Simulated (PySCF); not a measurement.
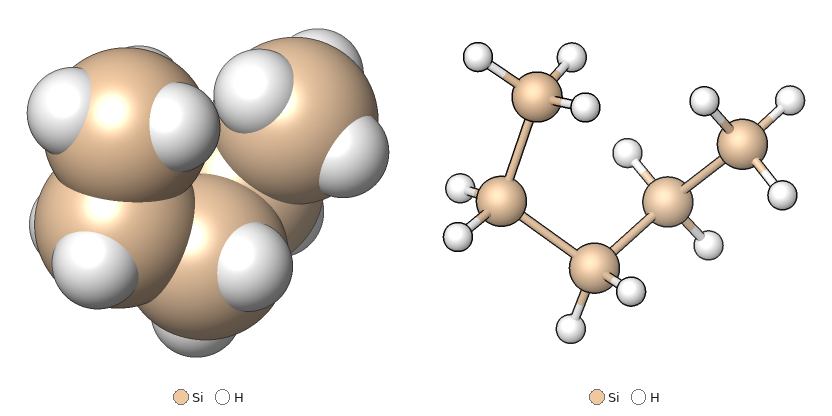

Two views of one molecule.

The geometry was computed by an optimisation with PBE0-D3(BJ)/def2-SVP. No frequency run is at hand to confirm it as a minimum.

> What is the molecular formula?

Si₅H₁₂, 17 atoms: 5 silicon and 12 hydrogen.

> Count the bonded pairs by element.

12 Si–H, 4 Si–Si.

> Write the SMILES.

[SiH3][SiH2][SiH2][SiH2][SiH3]

The PBE0-D3(BJ)/def2-SVP geometry optimisation behind this (17 atoms in its input) took 67 s of wall time on one thread (processor not recorded).
